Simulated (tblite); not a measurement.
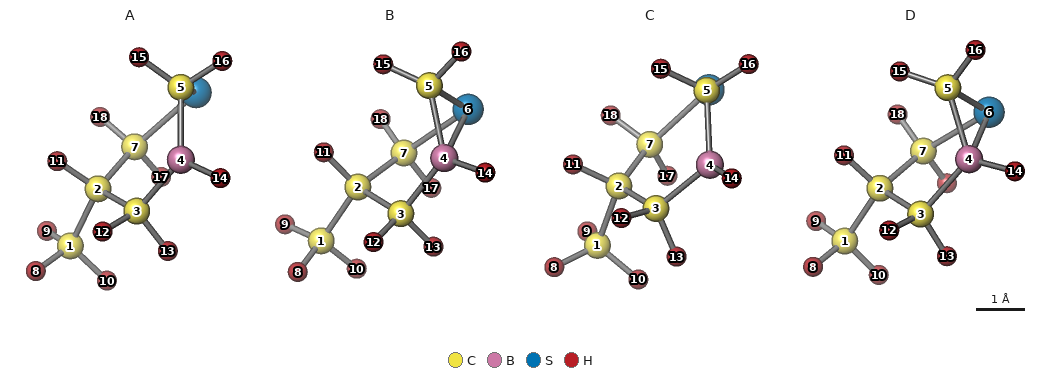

4 geometries from one relaxation of C5H11BS, in shuffled order. Style: ball-and-stick. Shown from a free direction.

Theory: GFN2-xTB geometry optimisation, gas phase in tblite. 

Question: Order the frames from highest to lowest energy.

Answer: C, A, B, D. They are steps 0, 20, 32, 72, at +127.1 kJ/mol, +44.3 kJ/mol, +19.6 kJ/mol relative to the last. After 72 geometry steps the energy has fallen by 127.1 kJ/mol. The atom that moves furthest after the best rigid fit is H16 (0.77 Å). By element the largest moves are H 0.77 Å, S 0.75 Å, C 0.41 Å, B 0.13 Å. Some distances before and after: B4–S6 2.672 → 2.000 Å, S6–C7 1.774 → 1.831 Å, C2–C7 1.474 → 1.530 Å, C3–B4 1.552 → 1.605 Å. Bond angles that change, for instance: B4–C5–S6 102.5° → 71.6°, B4–C5–H15 111.6° → 125.6°, C3–C2–C7 119.8° → 108.6°. Groups turn about C5–S6 by about 30°, C1–C2 by about 25°, S6–C7 by about 25°.

Cost: the GFN2-xTB geometry optimisation behind this (18 atoms in its input) took 0.78 s on one thread of Arm Neoverse N1, with a peak memory of 0.18 GiB. The host was shared with other jobs, which can slow a run.
